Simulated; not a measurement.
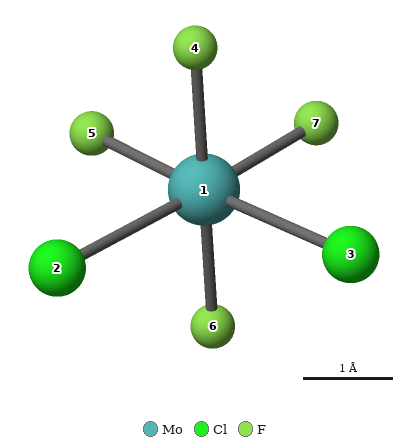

**Figure 1.** The input geometry (ball-and-stick view, seen at an oblique angle; atoms are numbered from 1 in the order of the input). Sticks mark near contacts.

## Molecular dynamics of MoCl₂F₄ (part 1 of 2)

- system: MoCl₂F₄
- method: RKS r2SCAN-D4/def2-SVP

It belongs to a series of runs on one base structure; here: dynamics from the start. Figures and captions count atoms from 1; the log counts them from 0 in places.

**Input file**
```yaml
crystal:
  periodic: [false, false, false]
  atoms:
    - { symbol: Mo, position_ang: [0.042549, 0.0, 0.042549] }
    - { symbol: Cl, position_ang: [-0.021964, 0.0, 2.31935] }
    - { symbol: Cl, position_ang: [2.31935, 0.0, -0.021964] }
    - { symbol: F, position_ang: [0.003862, 1.835009, 0.003862] }
    - { symbol: F, position_ang: [-1.799204, 0.0, -0.008455] }
    - { symbol: F, position_ang: [0.003862, -1.835009, 0.003862] }
    - { symbol: F, position_ang: [-0.008455, 0.0, -1.799204] }
basis:
  gaussian: { orbitals: def2-SVP }
hamiltonian:
  xc: r2scan
  dispersion: d4
md:
  timestep: 1.0
  n_steps: 100
  ensemble: nve
  temperature: 300.0
  initial_velocities: maxwell_boltzmann
  seed: 777857
```

Command:
```bash
dft run input.yaml --threads 4 --pin off --max-ram 5120MiB --backend cpu --events-out ev --progress --plain --runs-dir out
```

**Log**
```
Engine: dft, x86_64-unknown-linux-gnu
Functional definition: r2SCAN
  parameter k0 = 0.174
  parameter k1 = 0.065
  parameter a1 = 4.9479
  exchange = r2scan_x(k0 = k0, k1 = k1, a1 = a1)
  correlation = r2scan_c
1285 factors; their error is unknown
mean field evaluation 1: about -37742.8142 eV, gradient 7.6e1 eV
mean field evaluation 2: about -37462.4604 eV, gradient 3.4e2 eV
mean field evaluation 4: about -37746.3512 eV, gradient 5.7e1 eV
mean field evaluation 8: about -37753.5402 eV, gradient 2.0e-1 eV
mean field evaluation 16: about -37753.4745 eV, gradient 2.1e-3 eV
mean field -37753.47446473 eV, -1387.4145963547 hartree, gradient 1.7e-5 eV, S^2 0.000000; 0 other end points of the search recorded, 0 dependent functions left out
the calculation of the forces begins
reference -37753.47449233 eV, -1387.4145973690 hartree; 42, 42 occupied and 81, 81 virtual orbitals, 1285 factors
md step     0: t =     0.00 fs  T =   300.0 K  F+E_penalty+E_count = -37753.53202961 eV  E_kin = 0.193890 eV  conserved = -37753.33813962 eV  (36 SCF iters)
these checks for a lower state are left out or cut short: starts, cluster_reference, orbital_swaps, neighbouring_geometries, increment
1285 factors; their error is unknown
mean field -37753.47305032 eV, -1387.4145443760 hartree, gradient 1.4e-5 eV, S^2 0.000000; 0 other end points of the search recorded, 0 dependent functions left out
the calculation of the forces begins
reference -37753.47307791 eV, -1387.4145453902 hartree; 42, 42 occupied and 81, 81 virtual orbitals, 1285 factors
md step     1: t =     1.00 fs  T =   297.8 K  F+E_penalty+E_count = -37753.53060921 eV  E_kin = 0.192473 eV  conserved = -37753.33813628 eV  (36 SCF iters)
[... from here on the SCF iterations and repeated set-up lines of each step are left out, up to the last step ...]
md step     2: t =     2.00 fs  T =   291.4 K  F+E_penalty+E_count = -37753.52645543 eV  E_kin = 0.188332 eV  conserved = -37753.33812343 eV  (36 SCF iters)
md step     3: t =     3.00 fs  T =   281.1 K  F+E_penalty+E_count = -37753.51978005 eV  E_kin = 0.181679 eV  conserved = -37753.33810154 eV  (36 SCF iters)
md step     4: t =     4.00 fs  T =   267.5 K  F+E_penalty+E_count = -37753.51093826 eV  E_kin = 0.172867 eV  conserved = -37753.33807175 eV  (37 SCF iters)
md step     5: t =     5.00 fs  T =   251.2 K  F+E_penalty+E_count = -37753.50041023 eV  E_kin = 0.162374 eV  conserved = -37753.33803575 eV  (37 SCF iters)
md step     6: t =     6.00 fs  T =   233.3 K  F+E_penalty+E_count = -37753.48877334 eV  E_kin = 0.150777 eV  conserved = -37753.33799640 eV  (37 SCF iters)
md step     7: t =     7.00 fs  T =   214.6 K  F+E_penalty+E_count = -37753.47666188 eV  E_kin = 0.138707 eV  conserved = -37753.33795513 eV  (37 SCF iters)
md step     8: t =     8.00 fs  T =   196.2 K  F+E_penalty+E_count = -37753.46472705 eV  E_kin = 0.126811 eV  conserved = -37753.33791643 eV  (37 SCF iters)
md step     9: t =     9.00 fs  T =   179.0 K  F+E_penalty+E_count = -37753.45358411 eV  E_kin = 0.115701 eV  conserved = -37753.33788278 eV  (37 SCF iters)
md step    10: t =    10.00 fs  T =   163.9 K  F+E_penalty+E_count = -37753.44376792 eV  E_kin = 0.105911 eV  conserved = -37753.33785653 eV  (37 SCF iters)
md step    11: t =    11.00 fs  T =   151.4 K  F+E_penalty+E_count = -37753.43569343 eV  E_kin = 0.097853 eV  conserved = -37753.33784045 eV  (37 SCF iters)
md step    12: t =    12.00 fs  T =   142.0 K  F+E_penalty+E_count = -37753.42962296 eV  E_kin = 0.091788 eV  conserved = -37753.33783451 eV  (37 SCF iters)
md step    13: t =    13.00 fs  T =   135.9 K  F+E_penalty+E_count = -37753.42565399 eV  E_kin = 0.087815 eV  conserved = -37753.33783894 eV  (36 SCF iters)
md step    14: t =    14.00 fs  T =   132.9 K  F+E_penalty+E_count = -37753.42371775 eV  E_kin = 0.085865 eV  conserved = -37753.33785284 eV  (37 SCF iters)
md step    15: t =    15.00 fs  T =   132.6 K  F+E_penalty+E_count = -37753.42359459 eV  E_kin = 0.085720 eV  conserved = -37753.33787439 eV  (37 SCF iters)
md step    16: t =    16.00 fs  T =   134.7 K  F+E_penalty+E_count = -37753.42494196 eV  E_kin = 0.087041 eV  conserved = -37753.33790125 eV  (37 SCF iters)
md step    17: t =    17.00 fs  T =   138.3 K  F+E_penalty+E_count = -37753.42733079 eV  E_kin = 0.089400 eV  conserved = -37753.33793091 eV  (37 SCF iters)
md step    18: t =    18.00 fs  T =   142.9 K  F+E_penalty+E_count = -37753.43028571 eV  E_kin = 0.092325 eV  conserved = -37753.33796077 eV  (36 SCF iters)
md step    19: t =    19.00 fs  T =   147.5 K  F+E_penalty+E_count = -37753.43332481 eV  E_kin = 0.095336 eV  conserved = -37753.33798861 eV  (37 SCF iters)
md step    20: t =    20.00 fs  T =   151.6 K  F+E_penalty+E_count = -37753.43599482 eV  E_kin = 0.097982 eV  conserved = -37753.33801268 eV  (37 SCF iters)
md step    21: t =    21.00 fs  T =   154.5 K  F+E_penalty+E_count = -37753.43789956 eV  E_kin = 0.099868 eV  conserved = -37753.33803187 eV  (37 SCF iters)
md step    22: t =    22.00 fs  T =   155.8 K  F+E_penalty+E_count = -37753.43871946 eV  E_kin = 0.100675 eV  conserved = -37753.33804483 eV  (36 SCF iters)
md step    23: t =    23.00 fs  T =   155.0 K  F+E_penalty+E_count = -37753.43822661 eV  E_kin = 0.100174 eV  conserved = -37753.33805241 eV  (37 SCF iters)
md step    24: t =    24.00 fs  T =   152.0 K  F+E_penalty+E_count = -37753.43628688 eV  E_kin = 0.098233 eV  conserved = -37753.33805414 eV  (36 SCF iters)
md step    25: t =    25.00 fs  T =   146.7 K  F+E_penalty+E_count = -37753.43286186 eV  E_kin = 0.094812 eV  conserved = -37753.33805025 eV  (37 SCF iters)
md step    26: t =    26.00 fs  T =   139.2 K  F+E_penalty+E_count = -37753.42800481 eV  E_kin = 0.089963 eV  conserved = -37753.33804168 eV  (37 SCF iters)
md step    27: t =    27.00 fs  T =   129.7 K  F+E_penalty+E_count = -37753.42185178 eV  E_kin = 0.083824 eV  conserved = -37753.33802809 eV  (37 SCF iters)
md step    28: t =    28.00 fs  T =   118.5 K  F+E_penalty+E_count = -37753.41461570 eV  E_kin = 0.076605 eV  conserved = -37753.33801059 eV  (37 SCF iters)
md step    29: t =    29.00 fs  T =   106.1 K  F+E_penalty+E_count = -37753.40657428 eV  E_kin = 0.068584 eV  conserved = -37753.33798981 eV  (37 SCF iters)
md step    30: t =    30.00 fs  T =    93.0 K  F+E_penalty+E_count = -37753.39805909 eV  E_kin = 0.060093 eV  conserved = -37753.33796657 eV  (37 SCF iters)
md step    31: t =    31.00 fs  T =    79.7 K  F+E_penalty+E_count = -37753.38944254 eV  E_kin = 0.051501 eV  conserved = -37753.33794175 eV  (37 SCF iters)
md step    32: t =    32.00 fs  T =    66.9 K  F+E_penalty+E_count = -37753.38112297 eV  E_kin = 0.043207 eV  conserved = -37753.33791639 eV  (37 SCF iters)
md step    33: t =    33.00 fs  T =    55.1 K  F+E_penalty+E_count = -37753.37350764 eV  E_kin = 0.035616 eV  conserved = -37753.33789164 eV  (38 SCF iters)
md step    34: t =    34.00 fs  T =    45.1 K  F+E_penalty+E_count = -37753.36699369 eV  E_kin = 0.029125 eV  conserved = -37753.33786880 eV  (38 SCF iters)
md step    35: t =    35.00 fs  T =    37.3 K  F+E_penalty+E_count = -37753.36194741 eV  E_kin = 0.024098 eV  conserved = -37753.33784917 eV  (38 SCF iters)
md step    36: t =    36.00 fs  T =    32.3 K  F+E_penalty+E_count = -37753.35868244 eV  E_kin = 0.020849 eV  conserved = -37753.33783355 eV  (38 SCF iters)
md step    37: t =    37.00 fs  T =    30.4 K  F+E_penalty+E_count = -37753.35744114 eV  E_kin = 0.019617 eV  conserved = -37753.33782414 eV  (38 SCF iters)
md step    38: t =    38.00 fs  T =    31.8 K  F+E_penalty+E_count = -37753.35837308 eV  E_kin = 0.020552 eV  conserved = -37753.33782136 eV  (38 SCF iters)
md step    39: t =    39.00 fs  T =    36.7 K  F+E_penalty+E_count = -37753.36152260 eV  E_kin = 0.023697 eV  conserved = -37753.33782576 eV  (37 SCF iters)
md step    40: t =    40.00 fs  T =    44.8 K  F+E_penalty+E_count = -37753.36681960 eV  E_kin = 0.028982 eV  conserved = -37753.33783749 eV  (38 SCF iters)
md step    41: t =    41.00 fs  T =    56.0 K  F+E_penalty+E_count = -37753.37407760 eV  E_kin = 0.036221 eV  conserved = -37753.33785621 eV  (38 SCF iters)
md step    42: t =    42.00 fs  T =    69.8 K  F+E_penalty+E_count = -37753.38299950 eV  E_kin = 0.045118 eV  conserved = -37753.33788109 eV  (38 SCF iters)
md step    43: t =    43.00 fs  T =    85.5 K  F+E_penalty+E_count = -37753.39319152 eV  E_kin = 0.055280 eV  conserved = -37753.33791137 eV  (37 SCF iters)
md step    44: t =    44.00 fs  T =   102.5 K  F+E_penalty+E_count = -37753.40418151 eV  E_kin = 0.066237 eV  conserved = -37753.33794426 eV  (37 SCF iters)
md step    45: t =    45.00 fs  T =   119.9 K  F+E_penalty+E_count = -37753.41544905 eV  E_kin = 0.077470 eV  conserved = -37753.33797877 eV  (37 SCF iters)
md step    46: t =    46.00 fs  T =   136.8 K  F+E_penalty+E_count = -37753.42645231 eV  E_kin = 0.088440 eV  conserved = -37753.33801232 eV  (37 SCF iters)
md step    47: t =    47.00 fs  T =   152.6 K  F+E_penalty+E_count = -37753.43666306 eV  E_kin = 0.098620 eV  conserved = -37753.33804310 eV  (37 SCF iters)
md step    48: t =    48.00 fs  T =   166.4 K  F+E_penalty+E_count = -37753.44559785 eV  E_kin = 0.107529 eV  conserved = -37753.33806859 eV  (37 SCF iters)
md step    49: t =    49.00 fs  T =   177.6 K  F+E_penalty+E_count = -37753.45285134 eV  E_kin = 0.114763 eV  conserved = -37753.33808809 eV  (36 SCF iters)
md step    50: t =    50.00 fs  T =   185.7 K  F+E_penalty+E_count = -37753.45812014 eV  E_kin = 0.120020 eV  conserved = -37753.33809976 eV  (37 SCF iters)
md step    51: t =    51.00 fs  T =   190.5 K  F+E_penalty+E_count = -37753.46122588 eV  E_kin = 0.123123 eV  conserved = -37753.33810271 eV  (37 SCF iters)
md step    52: t =    52.00 fs  T =   191.9 K  F+E_penalty+E_count = -37753.46212861 eV  E_kin = 0.124032 eV  conserved = -37753.33809662 eV  (37 SCF iters)
md step    53: t =    53.00 fs  T =   190.1 K  F+E_penalty+E_count = -37753.46093154 eV  E_kin = 0.122850 eV  conserved = -37753.33808175 eV  (37 SCF iters)
md step    54: t =    54.00 fs  T =   185.4 K  F+E_penalty+E_count = -37753.45787603 eV  E_kin = 0.119817 eV  conserved = -37753.33805907 eV  (37 SCF iters)
md step    55: t =    55.00 fs  T =   178.4 K  F+E_penalty+E_count = -37753.45332619 eV  E_kin = 0.115296 eV  conserved = -37753.33803008 eV  (37 SCF iters)
md step    56: t =    56.00 fs  T =   169.8 K  F+E_penalty+E_count = -37753.44774455 eV  E_kin = 0.109747 eV  conserved = -37753.33799743 eV  (37 SCF iters)
md step    57: t =    57.00 fs  T =   160.4 K  F+E_penalty+E_count = -37753.44165591 eV  E_kin = 0.103694 eV  conserved = -37753.33796223 eV  (37 SCF iters)
md step    58: t =    58.00 fs  T =   151.1 K  F+E_penalty+E_count = -37753.43561243 eV  E_kin = 0.097684 eV  conserved = -37753.33792861 eV  (37 SCF iters)
md step    59: t =    59.00 fs  T =   142.7 K  F+E_penalty+E_count = -37753.43014624 eV  E_kin = 0.092248 eV  conserved = -37753.33789873 eV  (38 SCF iters)
md step    60: t =    60.00 fs  T =   135.9 K  F+E_penalty+E_count = -37753.42573031 eV  E_kin = 0.087856 eV  conserved = -37753.33787479 eV  (38 SCF iters)
md step    61: t =    61.00 fs  T =   131.3 K  F+E_penalty+E_count = -37753.42274286 eV  E_kin = 0.084884 eV  conserved = -37753.33785908 eV  (38 SCF iters)
md step    62: t =    62.00 fs  T =   129.3 K  F+E_penalty+E_count = -37753.42143846 eV  E_kin = 0.083587 eV  conserved = -37753.33785160 eV  (37 SCF iters)
md step    63: t =    63.00 fs  T =   130.1 K  F+E_penalty+E_count = -37753.42193610 eV  E_kin = 0.084083 eV  conserved = -37753.33785286 eV  (37 SCF iters)
md step    64: t =    64.00 fs  T =   133.6 K  F+E_penalty+E_count = -37753.42421561 eV  E_kin = 0.086353 eV  conserved = -37753.33786218 eV  (37 SCF iters)
md step    65: t =    65.00 fs  T =   139.6 K  F+E_penalty+E_count = -37753.42812867 eV  E_kin = 0.090251 eV  conserved = -37753.33787816 eV  (37 SCF iters)
md step    66: t =    66.00 fs  T =   147.8 K  F+E_penalty+E_count = -37753.43341986 eV  E_kin = 0.095521 eV  conserved = -37753.33789908 eV  (36 SCF iters)
md step    67: t =    67.00 fs  T =   157.6 K  F+E_penalty+E_count = -37753.43975475 eV  E_kin = 0.101831 eV  conserved = -37753.33792342 eV  (36 SCF iters)
md step    68: t =    68.00 fs  T =   168.3 K  F+E_penalty+E_count = -37753.44674907 eV  E_kin = 0.108801 eV  conserved = -37753.33794828 eV  (37 SCF iters)
md step    69: t =    69.00 fs  T =   179.5 K  F+E_penalty+E_count = -37753.45400214 eV  E_kin = 0.116030 eV  conserved = -37753.33797253 eV  (37 SCF iters)
md step    70: t =    70.00 fs  T =   190.5 K  F+E_penalty+E_count = -37753.46112159 eV  E_kin = 0.123127 eV  conserved = -37753.33799467 eV  (37 SCF iters)
md step    71: t =    71.00 fs  T =   200.7 K  F+E_penalty+E_count = -37753.46774595 eV  E_kin = 0.129732 eV  conserved = -37753.33801393 eV  (37 SCF iters)
md step    72: t =    72.00 fs  T =   209.7 K  F+E_penalty+E_count = -37753.47355943 eV  E_kin = 0.135530 eV  conserved = -37753.33802976 eV  (37 SCF iters)
md step    73: t =    73.00 fs  T =   217.0 K  F+E_penalty+E_count = -37753.47830108 eV  E_kin = 0.140260 eV  conserved = -37753.33804135 eV  (37 SCF iters)
md step    74: t =    74.00 fs  T =   222.4 K  F+E_penalty+E_count = -37753.48177125 eV  E_kin = 0.143722 eV  conserved = -37753.33804918 eV  (37 SCF iters)
md step    75: t =    75.00 fs  T =   225.6 K  F+E_penalty+E_count = -37753.48383212 eV  E_kin = 0.145778 eV  conserved = -37753.33805372 eV  (37 SCF iters)
md step    76: t =    76.00 fs  T =   226.4 K  F+E_penalty+E_count = -37753.48440733 eV  E_kin = 0.146352 eV  conserved = -37753.33805523 eV  (37 SCF iters)
md step    77: t =    77.00 fs  T =   225.0 K  F+E_penalty+E_count = -37753.48347981 eV  E_kin = 0.145427 eV  conserved = -37753.33805260 eV  (36 SCF iters)
md step    78: t =    78.00 fs  T =   221.3 K  F+E_penalty+E_count = -37753.48109375 eV  E_kin = 0.143047 eV  conserved = -37753.33804647 eV  (37 SCF iters)
md step    79: t =    79.00 fs  T =   215.6 K  F+E_penalty+E_count = -37753.47735130 eV  E_kin = 0.139314 eV  conserved = -37753.33803685 eV  (37 SCF iters)
md step    80: t =    80.00 fs  T =   207.9 K  F+E_penalty+E_count = -37753.47241248 eV  E_kin = 0.134389 eV  conserved = -37753.33802379 eV  (36 SCF iters)
md step    81: t =    81.00 fs  T =   198.8 K  F+E_penalty+E_count = -37753.46649346 eV  E_kin = 0.128486 eV  conserved = -37753.33800744 eV  (37 SCF iters)
md step    82: t =    82.00 fs  T =   188.6 K  F+E_penalty+E_count = -37753.45986305 eV  E_kin = 0.121875 eV  conserved = -37753.33798825 eV  (37 SCF iters)
md step    83: t =    83.00 fs  T =   177.7 K  F+E_penalty+E_count = -37753.45283539 eV  E_kin = 0.114869 eV  conserved = -37753.33796649 eV  (37 SCF iters)
md step    84: t =    84.00 fs  T =   166.8 K  F+E_penalty+E_count = -37753.44576056 eV  E_kin = 0.107817 eV  conserved = -37753.33794381 eV  (37 SCF iters)
md step    85: t =    85.00 fs  T =   156.4 K  F+E_penalty+E_count = -37753.43900704 eV  E_kin = 0.101086 eV  conserved = -37753.33792094 eV  (37 SCF iters)
md step    86: t =    86.00 fs  T =   147.1 K  F+E_penalty+E_count = -37753.43294306 eV  E_kin = 0.095044 eV  conserved = -37753.33789892 eV  (37 SCF iters)
md step    87: t =    87.00 fs  T =   139.3 K  F+E_penalty+E_count = -37753.42791451 eV  E_kin = 0.090034 eV  conserved = -37753.33788041 eV  (37 SCF iters)
md step    88: t =    88.00 fs  T =   133.6 K  F+E_penalty+E_count = -37753.42421630 eV  E_kin = 0.086350 eV  conserved = -37753.33786652 eV  (37 SCF iters)
md step    89: t =    89.00 fs  T =   130.3 K  F+E_penalty+E_count = -37753.42206915 eV  E_kin = 0.084210 eV  conserved = -37753.33785868 eV  (37 SCF iters)
md step    90: t =    90.00 fs  T =   129.6 K  F+E_penalty+E_count = -37753.42159698 eV  E_kin = 0.083739 eV  conserved = -37753.33785799 eV  (37 SCF iters)
md step    91: t =    91.00 fs  T =   131.4 K  F+E_penalty+E_count = -37753.42280993 eV  E_kin = 0.084946 eV  conserved = -37753.33786439 eV  (37 SCF iters)
md step    92: t =    92.00 fs  T =   135.7 K  F+E_penalty+E_count = -37753.42559861 eV  E_kin = 0.087720 eV  conserved = -37753.33787888 eV  (37 SCF iters)
md step    93: t =    93.00 fs  T =   142.1 K  F+E_penalty+E_count = -37753.42973252 eV  E_kin = 0.091832 eV  conserved = -37753.33790019 eV  (37 SCF iters)
md step    94: t =    94.00 fs  T =   150.0 K  F+E_penalty+E_count = -37753.43487499 eV  E_kin = 0.096948 eV  conserved = -37753.33792744 eV  (37 SCF iters)
md step    95: t =    95.00 fs  T =   158.8 K  F+E_penalty+E_count = -37753.44060263 eV  E_kin = 0.102645 eV  conserved = -37753.33795766 eV  (37 SCF iters)
md step    96: t =    96.00 fs  T =   167.8 K  F+E_penalty+E_count = -37753.44643934 eV  E_kin = 0.108450 eV  conserved = -37753.33798962 eV  (37 SCF iters)
md step    97: t =    97.00 fs  T =   176.2 K  F+E_penalty+E_count = -37753.45188742 eV  E_kin = 0.113868 eV  conserved = -37753.33801938 eV  (37 SCF iters)
md step    98: t =    98.00 fs  T =   183.2 K  F+E_penalty+E_count = -37753.45647161 eV  E_kin = 0.118426 eV  conserved = -37753.33804600 eV  (37 SCF iters)
md step    99: t =    99.00 fs  T =   188.3 K  F+E_penalty+E_count = -37753.45977138 eV  E_kin = 0.121705 eV  conserved = -37753.33806682 eV  (37 SCF iters)
these checks for a lower state are left out or cut short: starts, cluster_reference, orbital_swaps, neighbouring_geometries, increment
1285 factors; their error is unknown
mean field -37753.40389185 eV, -1387.4120028493 hartree, gradient 1.6e-5 eV, S^2 0.000000; 0 other end points of the search recorded, 0 dependent functions left out
the calculation of the forces begins
reference -37753.40391939 eV, -1387.4120038613 hartree; 42, 42 occupied and 81, 81 virtual orbitals, 1285 factors
1285 factors; their error is unknown
mean field evaluation 832: about -37753.4713 eV, gradient 5.1e-2 eV
mean field -37753.40389185 eV, -1387.4120028493 hartree, gradient 1.6e-5 eV, S^2 0.000000; 1 other end points of the search recorded, 0 dependent functions left out
the calculation of the forces begins
reference -37753.40391939 eV, -1387.4120038613 hartree; 42, 42 occupied and 81, 81 virtual orbitals, 1285 factors
md step   100: t =   100.00 fs  T =   190.9 K  F+E_penalty+E_count = -37753.46145716 eV  E_kin = 0.123377 eV  conserved = -37753.33808051 eV  (36 SCF iters)
```

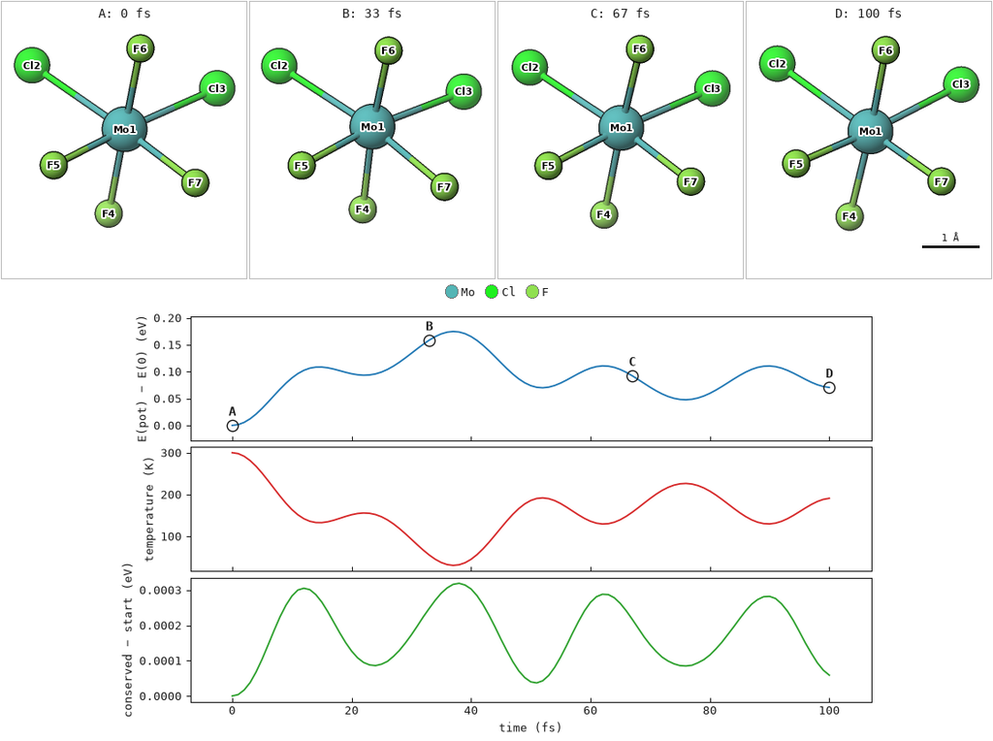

**Figure 2.** Frames of the molecular dynamics (ball-and-stick, seen at a tilt) above the curves, on which the letters mark them. The trajectory kept here has 101 frames over 100 fs. The temperature starts at 300 K, ranges from 30 to 300 K and averages 172 K over the second half. The potential energy ends 0.071 eV above its first value. The conserved quantity stays within 0.00032 eV. After an unweighted best fit of the last frame on the first, the root-mean-square displacement is 0.06 Å.

Run time: a run of the r2SCAN-D4/def2-SVP dynamics calculation behind this (7 atoms in its input) needed 7.6 min (wall time) on 4 threads of Arm Neoverse V1, with a peak memory of 0.23 GiB. The host was shared, and the program was a development build.
